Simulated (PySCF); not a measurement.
**Run report: C$_{5}$H$_{10}$O$_{2}$Se, NMR shielding calculation**

- system: C$_{5}$H$_{10}$O$_{2}$Se
- method: GIAO KT2/pcSseg-1 NMR shielding, non-relativistic, IEF-PCM cyclohexane (PySCF 2.14.0)

The geometry comes from this level: GFN2-xTB. Figures and captions count atoms from 1; the log counts them from 0 in places.

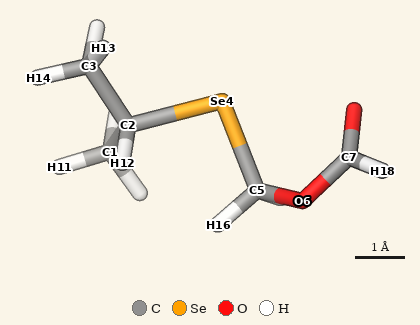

Figure 1. The input geometry (stick view, seen at a tilt; atoms are numbered from 1 in the order of the input).

## Input
```
{"job": {"xc": "KT2", "basis": "pcSseg-1", "solvent": "cyclohexane", "kind": "nmr", "pop": false}, "charge": 0, "multiplicity": 1}
C     -1.963979    -0.480732    -0.510651
C     -1.171499     0.346125     0.483943
C     -1.840358     1.677256     0.776301
Se     0.672575     0.723484    -0.210181
C      1.377267    -1.115564    -0.018468
O      2.601838    -1.142726     0.684058
C      3.523014    -0.305501     0.242489
O      3.382467     0.467340    -0.659439
H     -1.455143    -1.414172    -0.746542
H     -2.103798     0.077756    -1.433685
H     -2.944041    -0.719394    -0.099715
H     -1.023737    -0.211310     1.414482
H     -1.254163     2.252815     1.490508
H     -2.834208     1.514347     1.189923
H     -1.936362     2.260505    -0.138331
H      0.671566    -1.710687     0.560836
H      1.517909    -1.532830    -1.021227
H      4.443561    -0.422474     0.833698
```

The first line tells a small driver script what to run in PySCF; the rest is the geometry in Å.

Command:
```bash
OMP_NUM_THREADS=1 python <driver script> task.json out
```

## Output
```
coarse grid: 68312 points
cycle   1  E = -2763.0053962936  dE = -3.010e-02  |g| = 1.121e+00  |ddm| = 3.809e+00
cycle   2  E = -2762.2009048548  dE =  8.045e-01  |g| = 2.176e+00  |ddm| = 2.249e+00
cycle   3  E = -2763.1556185629  dE = -9.547e-01  |g| = 5.714e-01  |ddm| = 1.882e+00
cycle   4  E = -2763.2110662211  dE = -5.545e-02  |g| = 2.493e-01  |ddm| = 4.963e-01
cycle   5  E = -2763.2219022866  dE = -1.084e-02  |g| = 6.129e-02  |ddm| = 1.973e-01
cycle   6  E = -2763.2227241028  dE = -8.218e-04  |g| = 1.736e-02  |ddm| = 6.892e-02
cycle   7  E = -2763.2227815754  dE = -5.747e-05  |g| = 4.536e-03  |ddm| = 1.545e-02
cycle   8  E = -2763.2227858383  dE = -4.263e-06  |g| = 2.223e-03  |ddm| = 6.533e-03
final grid: 145256 points
cycle   9  E = -2763.2227695411  dE =  4.356e-06  |g| = 4.663e-03  |ddm| = 7.105e-03
cycle  10  E = -2763.2227472597  dE =  2.228e-05  |g| = 1.037e-02  |ddm| = 1.389e-02
cycle  11  E = -2763.2227750530  dE = -2.779e-05  |g| = 1.332e-03  |ddm| = 9.415e-03
cycle  12  E = -2763.2227753886  dE = -3.356e-07  |g| = 1.552e-04  |ddm| = 9.088e-04
cycle  13  E = -2763.2227753928  dE = -4.201e-09  |g| = 3.291e-05  |ddm| = 1.284e-04
cycle  14  E = -2763.2227753930  dE = -2.187e-10  |g| = 6.128e-06  |ddm| = 2.616e-05
```

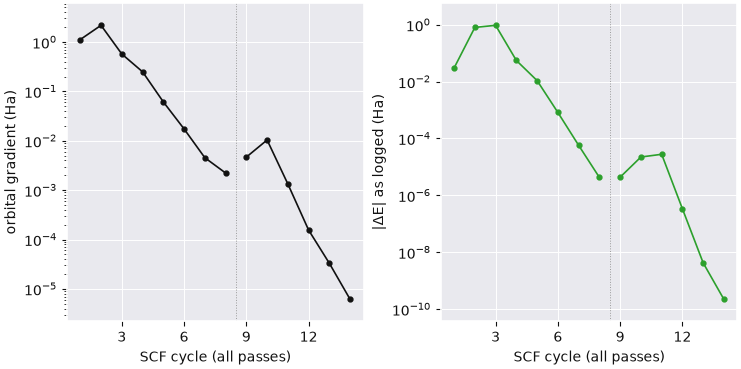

Figure 2. Convergence of the self-consistent field: orbital gradient and size of the energy change against the SCF cycle. The dotted line marks the change from a coarse to the final integration grid. The first 8 cycles use a coarse grid, the final grid takes over at cycle 9, and the field converges after 14 cycles in all.

```
converged SCF energy = -2763.2227753930

GIAO shielding tensors (ppm)
atom      isotropic    diamagn.    paramagn.     s11        s22        s33       span
  0 C      155.599     249.595     -93.995    134.201    149.947    182.650     48.449
  1 C      134.573     250.275    -115.702    109.302    133.815    160.601     51.299
  2 C      161.003     247.943     -86.940    141.521    153.541    187.947     46.425
  3 Se    1320.388    3006.302   -1685.913    835.587   1328.155   1797.423    961.836
  4 C      112.770     252.458    -139.688     72.982    117.999    147.329     74.347
  5 O       96.420     399.317    -302.897    -42.332    127.697    203.894    246.226
  6 C       28.347     246.119    -217.772    -59.121     68.036     76.125    135.246
  7 O      -94.003     408.265    -502.267   -355.802   -206.984    280.778    636.579
  8 H       30.202      32.460      -2.258     25.161     30.090     35.355     10.194
  9 H       30.421      31.639      -1.218     27.456     28.688     35.120      7.664
 10 H       30.119      29.941       0.178     25.562     26.908     37.888     12.325
 11 H       28.337      34.284      -5.947     24.448     27.633     32.929      8.481
 12 H       29.927      30.536      -0.609     24.809     28.639     36.333     11.524
 13 H       30.218      28.770       1.449     25.863     27.138     37.655     11.792
 14 H       30.496      30.801      -0.305     26.751     29.104     35.634      8.882
 15 H       26.683      33.043      -6.360     20.988     28.309     30.753      9.766
 16 H       25.718      32.031      -6.313     18.438     26.612     32.105     13.667
 17 H       23.532      24.059      -0.527     18.793     22.780     29.024     10.230
```

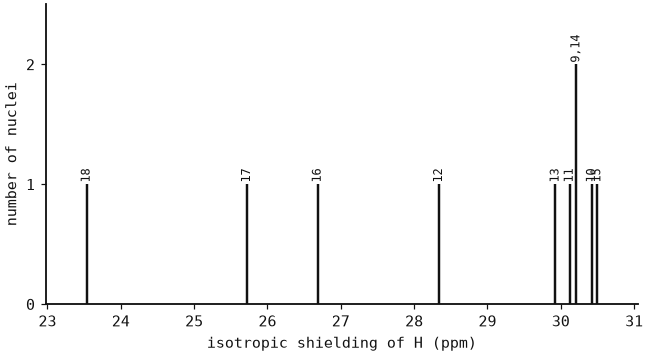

Figure 3. Isotropic shieldings of the hydrogen nuclei in this fixed geometry, labelled by atom number; shielding grows to the right, so chemical shift grows to the left. The least shielded is H18 (23.5 ppm), the most shielded H15 (30.5 ppm).

## Key numbers

- outcome: converged
- total energy: −2763.222775 hartree
- HOMO: −5.17 eV
- LUMO: −1.25 eV
- dipole moment: 3.04 D
- isotropic shielding, C: 28.3 to 161.0 ppm
- isotropic shielding, Se: 1320.4 ppm
- isotropic shielding, O: −94.0 to 96.4 ppm
- isotropic shielding, H: 23.5 to 30.5 ppm
- hardware: 1 CPU thread, shared host
- wall time: 28 s
- peak memory: 1.1 GiB

## Notes

Spin–orbit coupling is left out, which matters for the heavy atoms.

Hardware used: one thread of Arm Neoverse V1. The machine was shared with other jobs.
